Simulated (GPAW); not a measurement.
# Mo L₃ ELNES/XANES of Mo on a W site in WS2 monolayer from DFT, part 2 of 3

Aim: near-edge spectra at the defect, next to it and farther off in Mo on a W site in WS2 monolayer.

GPAW 26.7.0; X-ray absorption from dipole matrix elements to empty bands, plane-wave PAW PBE.

So far. Step 3 (The field without a hole): The mesh shows a gap of 2.12 eV. The excited electron is kept all the same, which keeps the cell neutral.

### Step 5. Spectrum with XCH, Mo atom 1

The holes are 8.4 Å apart. In GPAW the data set carries the hole's charge, so charge=0 means a charged cell and charge=-1 a neutral one. The excited electron is kept in the cell, where it fills the lowest empty states and screens the hole. After the field has converged, empty bands are computed with the density fixed and the dipole matrix elements are summed.

The absorber has 6 S at 2.42 Å (trigonal prismatic; the defect atom itself).

xas.py

```python
import numpy as np
from ase import Atoms
from ase.parallel import parprint, paropen
from gpaw import GPAW, PW, FermiDirac, Mixer, MixerDif, setup_paths
from gpaw.test import gen
setup_paths.insert(0, '.')
gen('Mo', name='fch2p', xcname='PBE', corehole=(2, 1, 1), write_xml=True)
from gpaw.mpi import world
world.barrier()

atoms = Atoms('MoW6S14',
    cell=[[-6.36, -5.50792157, 0],
     [1.59, -8.26188235, 0],
     [0, 0, 12.74]],
    scaled_positions=[[0, 0, 0.5],
     [0.2855063, 0.1429634, 0.5],
     [0.1429634, 0.5715302, 0.5],
     [0.5715302, 0.2855063, 0.5],
     [0.4284403, 0.7141959, 0.5],
     [0.8573638, 0.4284403, 0.5],
     [0.7141959, 0.8573638, 0.5],
     [0.7618595, 0.047631, 0.6232653],
     [0.047631, 0.1905095, 0.6232653],
     [0.904766, 0.6190628, 0.62333],
     [0.3333333, 0.3333333, 0.6233239],
     [0.1905095, 0.7618595, 0.6232653],
     [0.6190628, 0.4761712, 0.62333],
     [0.4761712, 0.904766, 0.62333],
     [0.7618595, 0.047631, 0.3767347],
     [0.047631, 0.1905095, 0.3767347],
     [0.904766, 0.6190628, 0.37667],
     [0.3333333, 0.3333333, 0.3766761],
     [0.1905095, 0.7618595, 0.3767347],
     [0.6190628, 0.4761712, 0.37667],
     [0.4761712, 0.904766, 0.37667]],
    pbc=True)
atoms.calc = calc = GPAW(legacy_gpaw=True, mode=PW(400), xc='PBE', setups={0: 'fch2p'},
    kpts={'size': (2, 2, 1), 'gamma': True}, occupations=FermiDirac(0.04),
    charge=-1, mixer=Mixer(0.05, 8, 50), maxiter=150,
    convergence={'density': 0.0001}, txt='scf.txt')
energy = atoms.get_potential_energy() + calc.get_reference_energy()
ef = calc.get_fermi_level()
out = dict(energy=energy, fermi=ef, forces=atoms.get_forces().tolist())
parprint(f'all-electron energy {energy:.4f} eV, Fermi level {ef:.4f} eV')
ev = np.array([[calc.get_eigenvalues(k, s) for k in range(len(calc.get_ibz_k_points()))] for s in range(calc.get_number_of_spins())])
out['homo'], out['lumo'], out['counts'] = ev[ev < ef].max(), ev[ev > ef].min(), sorted(set((ev < ef).sum((0, 2)).tolist()))
out['filled'] = (ev[:, 0] < ef).sum(1).tolist()

from ase.units import Ha
from gpaw.xas import dipole_matrix_elements
nb = int(calc.get_number_of_electrons() / 2) + 253
top, nb = nb, nb + 8 + nb // 12
nscf = calc.fixed_density(kpts={'size': (2, 2, 1), 'gamma': True}, nbands=nb,
    convergence={'bands': top, 'eigenstates': 1e-5}, maxiter=60, txt='nscf.txt')
cell = atoms.cell.array
ops = [cell.T @ U.T @ np.linalg.inv(cell.T) for U in nscf.wfs.kd.symmetry.op_scc]
filled = [91]  # bands filled in the ground state, by spin
E = np.arange(-6, 28, 0.1)
fwhm = np.interp(E, [4, 25], [1.78, 3.5])
Y, X, zero, highest = 0, 0, 1e9, 1e9
for spin in range(nscf.get_number_of_spins()):
    wfs = nscf.wfs
    A = dipole_matrix_elements(wfs.setups[0])
    eps = np.zeros((wfs.kd.nibzkpts, nb))
    d = np.zeros((3, A.shape[1], wfs.kd.nibzkpts, nb), complex)
    for kpt in wfs.kpt_u:
        if kpt.s == spin and 0 in kpt.P_ani:
            eps[kpt.k] = kpt.eps_n * Ha
            d[:, :, kpt.k] = (kpt.weight * wfs.nspins / 2) ** 0.5 * np.inner(A, kpt.P_ani[0])
    world.sum(eps)
    world.sum(d)
    T = np.einsum('amkn,bmkn->abkn', d, d.conj()).real
    T = sum(np.einsum('ai,ijkn,bj->abkn', R, T, R) for R in ops) / len(ops)
    empty = np.ones_like(eps, bool) & (np.arange(nb) >= filled[spin])
    zero, highest = min(zero, eps[empty].min()), min(highest, eps[:, top - 1].min())
    lines = [(eps, T, empty)] if spin == 0 else lines + [(eps, T, empty)]
for eps, T, empty in lines:
    f = np.einsum('aakn->akn', T).reshape(3, -1)
    x = eps.ravel() - zero
    w = np.interp(x, E, fwhm) / 2.35482
    g = np.exp(-0.5 * ((E[:, None] - x) / w) ** 2) / (w * (2 * np.pi) ** 0.5)
    Y = Y + (f * empty.ravel()) @ g.T
    X = X + (f * ~empty.ravel()) @ g.T
out.update(E=E.round(2).tolist(), xas=Y.tolist(), xes=X.tolist(), zero=zero, valid=highest - zero, nk=len(eps), nb=nb)
for i in range(0, len(E), 10):
    parprint(f'{E[i]:7.2f}', *(f'{v:10.3e}' for v in Y[:, i]))
import json
with paropen('out.json', 'w') as f:
    json.dump(out, f)
```

The run is started by

```sh
$ OMP_NUM_THREADS=1 mpirun -n 4 gpaw python xas.py
```

Numbers of over 12 decimals in the logs are rounded to 6 here.

The program printed:

```text
Input parameters:
  charge: -1
  convergence: {density: 0.0001}
  kpts: {gamma: True,
         size: (2, 2, 1)}
  maxiter: 150
  mixer: {backend: pulay,
          beta: 0.05,
          method: separate,
          nmaxold: 8,
          weight: 50}
  mode: {ecut: 400.0,
         name: pw}
  occupations: {fixmagmom: False,
                name: fermi-dirac,
                width: 0.04}
  setups: {0: fch2p}
  xc: PBE

Initialize ...

[... PAW data sets ...]

Reference energy: -2892216.074737  # eV

Spin-paired calculation

[... convergence settings ...]
Symmetries present (total): 2
  [... symmetry matrices ...]

4 k-points: 2 x 2 x 1 Monkhorst-Pack grid + [1/4,1/4,0.000000]
4 k-points in the irreducible part of the Brillouin zone
       k-points in crystal coordinates                weights
   0:     0.00000000    0.00000000    0.00000000          1/4
   1:     0.00000000    0.50000000    0.00000000          1/4
   2:     0.50000000    0.00000000    0.00000000          1/4
   3:     0.50000000    0.50000000    0.00000000          1/4

Wave functions: Plane wave expansion
  Cutoff energy: 400.000 eV
  Number of coefficients (min, max): 14226, 14243
  Pulay-stress correction: 0.000000 eV/Ang^3 (de/decut=0.000000)
  Using FFTW library
  Wavefunction extrapolation:
    Improved wavefunction reuse through dual PAW basis

Occupation numbers: Fermi-Dirac:
  width: 0.0400  # eV

Eigensolver
   Davidson(niter=2)

Densities:
  Coarse grid: 40*40*60 grid
  Fine grid: 80*80*120 grid
  Total Charge: 0.000000

Density mixing:
  Method: separate
  Backend: pulay
  Linear mixing parameter: 0.05
  old densities: 8
  Width of damping distribution: 1.1
  Damping of long wavelength oscillations: 50

[... Hamiltonian set-up ...]
Number of atoms: 21
Number of atomic orbitals: 147
Number of bands in calculation: 114
Number of valence electrons: 183
Bands to converge: occupied

... initialized

Initializing position-dependent things.

Density initialized from atomic densities
Creating initial wave functions:
  114 bands from LCAO basis set

                         S
           S       S      Mo
                    W
             S       S
               W      W  S
        S  S    S  S
         W       W
           W S       S

        S       S

Atomic positions and initial magnetic moments

Positions:
   0 Mo     0.000000    0.000000    6.370000    ( 0.0000,  0.0000,  0.0000)
   1 W     -1.588508   -2.753693    6.370000    ( 0.0000,  0.0000,  0.0000)
   2 W     -0.000514   -5.509346    6.370000    ( 0.0000,  0.0000,  0.0000)
   3 W     -3.180977   -5.506763    6.370000    ( 0.0000,  0.0000,  0.0000)
   4 W     -1.589309   -8.260418    6.370000    ( 0.0000,  0.0000,  0.0000)
   5 W     -4.771614   -8.262016    6.370000    ( 0.0000,  0.0000,  0.0000)
   6 W     -3.179077  -11.017174    6.370000    ( 0.0000,  0.0000,  0.0000)
[...]
18 S     -0.000284   -7.343705    4.799600    ( 0.0000,  0.0000,  0.0000)
  19 S     -3.180127   -7.343820    4.798776    ( 0.0000,  0.0000,  0.0000)
  20 S     -1.589871  -10.097784    4.798776    ( 0.0000,  0.0000,  0.0000)

Unit cell:
           periodic     x           y           z      points  spacing
  1. axis:    yes   -6.360000   -5.507922    0.000000    40     0.1822
  2. axis:    yes    1.590000   -8.261882    0.000000    40     0.1822
  3. axis:    yes    0.000000    0.000000   12.740000    60     0.2123

  Lengths:   8.413489   8.413489  12.740000
  Angles:   90.000000  90.000000  60.000000

Effective grid spacing dv^(1/3) = 0.2011

iter:   1  -170.720003
iter:   2  -166.610788   -0.74  -1.13
iter:   3  -163.802830   -1.15  -1.19
iter:   4  -162.712090   -1.43  -1.30
iter:   5  -162.183528   -1.76  -1.43
iter:   6  -162.647680   -1.69  -1.57
iter:   7  -162.279224   -2.01  -1.85
iter:   8  -162.161597   -2.66  -1.97
iter:   9  -162.159159   -2.93  -2.35
iter:  10  -162.132471c  -2.82  -2.44
iter:  11  -162.128298c  -3.23  -2.60
iter:  12  -162.123501c  -4.39  -2.81
iter:  13  -162.122789c  -4.48  -3.02
iter:  14  -162.122535c  -4.66  -3.20
iter:  15  -162.122387c  -4.90  -3.48
iter:  16  -162.122370c  -5.58  -3.75
iter:  17  -162.122408c  -5.62  -3.80
iter:  18  -162.122340c  -5.63  -3.79
iter:  19  -162.122342c  -6.32  -4.25c
iter:  20  -162.122347c  -6.36  -4.31c
iter:  21  -162.122338c  -6.76  -4.27c
iter:  22  -162.122338c  -6.82  -4.59c
iter:  23  -162.122337c  -7.38  -4.64c
iter:  24  -162.122337c  -7.64c -4.92c

Converged after 24 iterations.

Dipole moment: (9.236677, 26.664002, -0.000000) |e|*Ang

Energy contributions relative to reference atoms: (reference = -2892216.074737)

Kinetic:        +95.022320
Potential:     -114.024207
External:        +0.000000
XC:            -142.951366
Entropy (-ST):   -0.044794
Local:           -0.146686
SIC:             +0.000000
--------------------------
Free energy:   -162.144734
Extrapolated:  -162.122337

Showing only first 2 kpts
 Kpt  Band  Eigenvalues  Occupancy
  0    89      0.05694    2.00000
  0    90      0.69983    2.00000
  0    91      2.64227    0.04329
  0    92      2.64230    0.04327

  1    89      0.43683    2.00000
  1    90      0.46644    2.00000
  1    91      2.46537    1.29666
[...]
Fermi level: 2.48983

No gap
No difference between direct/indirect transitions

Forces in eV/Ang:
  0 Mo   -0.00002    0.00002    0.00000
  1 W    -0.09402   -0.11085    0.00000
  2 W    -0.04902    0.13683    0.00000
  3 W     0.14301   -0.02600    0.00000
  4 W    -0.23472   -0.03881    0.00000
  5 W     0.15100   -0.18390    0.00000
  6 W     0.08378    0.22271    0.00000
[...]
18 S     0.12253   -0.08081    0.07379
 19 S    -0.00269    0.05589   -0.05227
 20 S     0.04978   -0.02558   -0.05226
Scalar-relativistic atomic PBE calculation for Mo (Molybdenum, Z=42)
Core hole in 2p state (2p occupation: 5.0)
750 radial gridpoints.
|------------------------------------------------|
|------------------------------------------------|
[... the atom generator's iteration count ...]

Energy contributions:
-------------------------
Kinetic:    +4075.438731
XC:          -119.209936
Potential:  -7909.697617
-------------------------
Total:      -3953.468822

state      eigenvalue         ekin         rmax
-----------------------------------------------
1s^2.0 :  -733.906869   924.517908        0.023
2s^2.0 :  -106.400865   190.089731        0.129
2p^5.0 :   -95.964611   182.967324        0.103
3s^2.0 :   -18.866155    51.329851        0.378
3p^6.0 :   -15.332986    47.793629        0.370
3d^10.0:    -9.551490    43.130521        0.312
4s^2.0 :    -2.900268    11.909939        0.962
4p^6.0 :    -1.916661     9.786804        1.032
4d^5.0 :    -0.527519     5.302466        1.260
5s^1.0 :    -0.410285     1.607119        2.657
5p^0.0 :    -0.250231     0.991283        3.289
-----------------------------------------------
(units: Bohr and Hartree)

Generating PAW setup
Kinetic energy of the core from tauc = 4043.606873047512
Cutoffs:
rc(s)=2.340
rc(p)=2.450
rc(d)=2.450
rc(vbar)=2.340
rc(comp)=2.270
rc(nct)=2.450

Kinetic energy of the core states: 3964.778581
Charge: 1.0
Core electrons: 27.0
Valence electrons: 14.0
Pseudo-core charge: 0.000160
Shape function alpha=1.941
Pseudo-electron charge 6.114097
state    eigenvalue         norm
--------------------------------
4s(2) :    -2.900268     0.422828
5s(1) :    -0.410285     0.981063
4p(6) :    -1.916661     0.274419
5p(0) :    -0.250231     0.975993
4d(5) :    -0.527519     0.528141
*d    :     0.472481
--------------------------------

Diagonalizing with gridspacing h=0.050

state   all-electron     PAW
-------------------------------
4s:      -2.900268    -2.900927
4p:      -1.916661    -1.917897
4d:      -0.527519    -0.529399
*f:                   -0.027809
-------------------------------
all-electron energy -2892378.1971 eV, Fermi level 2.4898 eV
[...]
25.00  4.766e-06  4.819e-06  4.923e-06
  26.00  3.313e-06  3.378e-06  3.395e-06
  27.00  1.821e-06  1.874e-06  1.827e-06
```

Wall time 4.6 min (4 MPI ranks of Arm Neoverse V2, shared host); peak memory 0.91 GiB; 19 min of CPU time.

The Mo L₃ spectrum, Mo atom 1, excited-electron core hole (neutral cell) (energy from the bottom of the conduction band, which holds the excited electron; intensity scaled to a mean of 1 over the first 20 eV):

```
E (eV)  isotropic  ε ∥ x  ε ∥ z
  -2.0       0.06   0.07   0.05
  -0.5       3.11   3.36   2.61
   1.0       5.62   5.33   6.20
   2.5       1.20   1.03   1.54
   4.0       0.31   0.29   0.35
   5.5       0.37   0.44   0.23
   7.0       0.66   0.70   0.58
   8.5       0.79   0.79   0.78
  10.0       0.82   0.84   0.78
  11.5       0.66   0.67   0.64
  13.0       0.58   0.57   0.60
  14.5       0.50   0.48   0.54
  16.0       0.44   0.44   0.46
  17.5       0.37   0.38   0.36
  19.0       0.42   0.45   0.35
  20.5       0.55   0.58   0.48
```

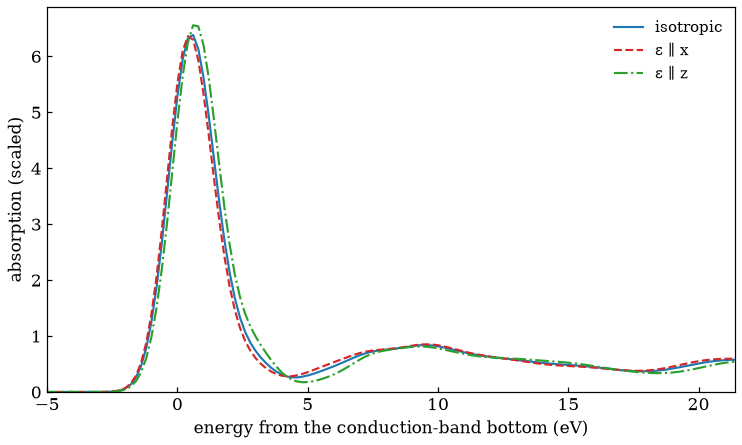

The Mo L₃ edge, Mo atom 1, excited-electron core hole (neutral cell): main maxima at 0.6 and 9.4 eV.

Main maxima below 20 eV (height): 0.6 eV (6.38) and 9.4 eV (0.84). At an L edge the dipole rule selects empty d (and weakly s) states on the absorber, and the strong line at the onset measures the empty part of its d band.

The energy difference (zero at 2548 eV) isn't read as a photon energy: for so heavy an absorber the terms left out (core spin–orbit splitting, the hole's spin, the functional's error) amount to tens of eV or more.

### Step 6. Cell without a hole, the energy reference

The absorbing element, whose data set is made anew, changes for the next run, so it gets a reference energy of its own.

scf.py

```python
import numpy as np
from ase import Atoms
from ase.parallel import parprint, paropen
from gpaw import GPAW, PW, FermiDirac, Mixer, MixerDif, setup_paths
from gpaw.test import gen
setup_paths.insert(0, '.')
gen('S', name='nch1s', xcname='PBE', corehole=(1, 0, 0), write_xml=True)
from gpaw.mpi import world
world.barrier()

atoms = Atoms('MoW6S14',
    cell=[[-6.36, -5.50792157, 0],
     [1.59, -8.26188235, 0],
     [0, 0, 12.74]],
    scaled_positions=[[0, 0, 0.5],
     [0.2855063, 0.1429634, 0.5],
     [0.1429634, 0.5715302, 0.5],
     [0.5715302, 0.2855063, 0.5],
     [0.4284403, 0.7141959, 0.5],
     [0.8573638, 0.4284403, 0.5],
     [0.7141959, 0.8573638, 0.5],
     [0.7618595, 0.047631, 0.6232653],
     [0.047631, 0.1905095, 0.6232653],
     [0.904766, 0.6190628, 0.62333],
     [0.3333333, 0.3333333, 0.6233239],
     [0.1905095, 0.7618595, 0.6232653],
     [0.6190628, 0.4761712, 0.62333],
     [0.4761712, 0.904766, 0.62333],
     [0.7618595, 0.047631, 0.3767347],
     [0.047631, 0.1905095, 0.3767347],
     [0.904766, 0.6190628, 0.37667],
     [0.3333333, 0.3333333, 0.3766761],
     [0.1905095, 0.7618595, 0.3767347],
     [0.6190628, 0.4761712, 0.37667],
     [0.4761712, 0.904766, 0.37667]],
    pbc=True)
atoms.calc = calc = GPAW(legacy_gpaw=True, mode=PW(400), xc='PBE', setups={11: 'nch1s'},
    kpts={'size': (2, 2, 1), 'gamma': True}, occupations=FermiDirac(0.02),
    charge=0, mixer=Mixer(0.05, 8, 50), maxiter=150,
    convergence={'density': 0.0001}, txt='scf.txt')
energy = atoms.get_potential_energy() + calc.get_reference_energy()
ef = calc.get_fermi_level()
out = dict(energy=energy, fermi=ef, forces=atoms.get_forces().tolist())
parprint(f'all-electron energy {energy:.4f} eV, Fermi level {ef:.4f} eV')
ev = np.array([[calc.get_eigenvalues(k, s) for k in range(len(calc.get_ibz_k_points()))] for s in range(calc.get_number_of_spins())])
out['homo'], out['lumo'], out['counts'] = ev[ev < ef].max(), ev[ev > ef].min(), sorted(set((ev < ef).sum((0, 2)).tolist()))
out['filled'] = (ev[:, 0] < ef).sum(1).tolist()
import json
with paropen('out.json', 'w') as f:
    json.dump(out, f)
```

The run is started by

```sh
$ OMP_NUM_THREADS=1 mpirun -n 4 gpaw python scf.py
```

The program printed:

```text
Input parameters:
  convergence: {density: 0.0001}
  kpts: {gamma: True,
         size: (2, 2, 1)}
  maxiter: 150
  mixer: {backend: pulay,
          beta: 0.05,
          method: separate,
          nmaxold: 8,
          weight: 50}
  mode: {ecut: 400.0,
         name: pw}
  occupations: {fixmagmom: False,
                name: fermi-dirac,
                width: 0.02}
  setups: {11: nch1s}
  xc: PBE

Initialize ...

[...]
3s(2) :    -0.634076     1.192540
*s    :     0.365924
3p(4) :    -0.257545     0.999977
*p    :     0.742455
*d    :     0.000000
--------------------------------

Diagonalizing with gridspacing h=0.050

state   all-electron     PAW
-------------------------------
3s:      -0.634076    -0.634693
3p:      -0.257545    -0.257957
*d:                    0.042231
*f:                    0.074234
-------------------------------
all-electron energy -2894926.2343 eV, Fermi level 1.7919 eV
[key lines of the parts left out:]
Converged after 22 iterations.
Dipole moment: (9.180187, 26.500922, 0.000000) |e|*Ang
Free energy:   -155.452824
Fermi level: 1.79191
```

Wall time 70 s (4 MPI ranks); peak memory 0.5 GiB.

Reference energy: -2894926.234 eV with the cores included.

[end of part 2 of 3]

[Banner, clock and machine lines of the logs are left out without a mark of their own.]

[Logs are printed without paths, hosts, clocks, repeated set-up lines and the standing remarks that a program may print on its own settings, such as how far it seeks lower states.]

[Hosts, paths, dates, database ids (printed as entryN), source tags and the programs' standing remarks are cut or masked in the printed files.]

[Lists of maxima count a maximum above −3 eV only where it reaches 4 % of the highest in the window and stands out from its surroundings by 2 % of it (1.5 % where it reaches 55 %); shoulders and weaker maxima are passed over, and of the rest the first, up to two pre-edge ones and the few strongest are named.]
